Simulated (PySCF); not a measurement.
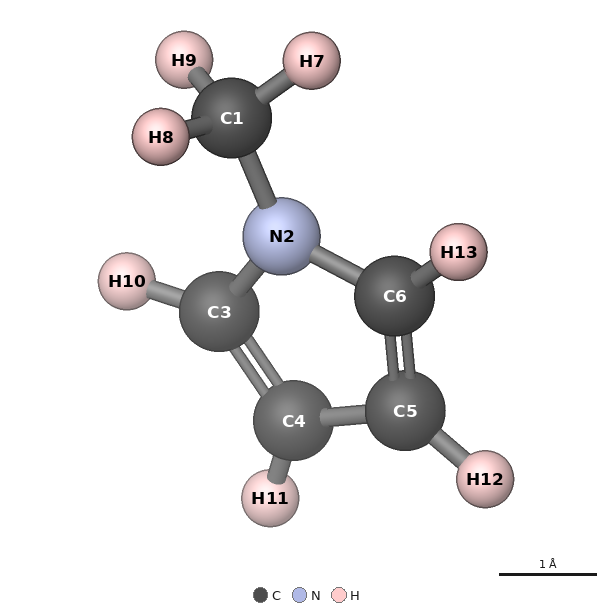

Orthographic view. Distant atoms are faded towards the background colour. The geometry was computed by an optimisation with PBE0-D3(BJ)/def2-SVP. No frequency run is at hand to confirm it as a minimum.

Give the geometry as a Z-matrix, atoms in numerical order, with these reference atoms: 2 to 1; 3 to 2, 1; 4 to 3, 2, 1; 5 to 4, 3, 2; 6 to 2, 3, 4; 7 to 1, 2, 3; 8 to 1, 7, 2; 9 to 1, 7, 8; 10 to 3, 2, 6; 11 to 4, 3, 10; 12 to 5, 6, 2; 13 to 6, 2, 3.

```
C  
N    1   1.439
C    2   1.368   1   125.2
C    3   1.380   2   108.4   1  -176.3
C    4   1.420   3   107.1   2     0.1
C    2   1.369   3   109.1   4    -0.3
H    1   1.098   2   109.6   3  -159.8
H    1   1.103   7   108.4   2   122.4
H    1   1.099   7   108.1   8   117.4
H    3   1.088   2   120.8   6   179.8
H    4   1.089   3   125.8  10     0.7
H    5   1.088   6   125.9   2   179.3
H    6   1.088   2   120.7   3  -179.7
```

Run time: the PBE0-D3(BJ)/def2-SVP geometry optimisation behind this (13 atoms in its input) took 34 s of wall time on one thread of Arm Neoverse V2, with a peak memory of 0.51 GiB. The host was shared with other jobs.
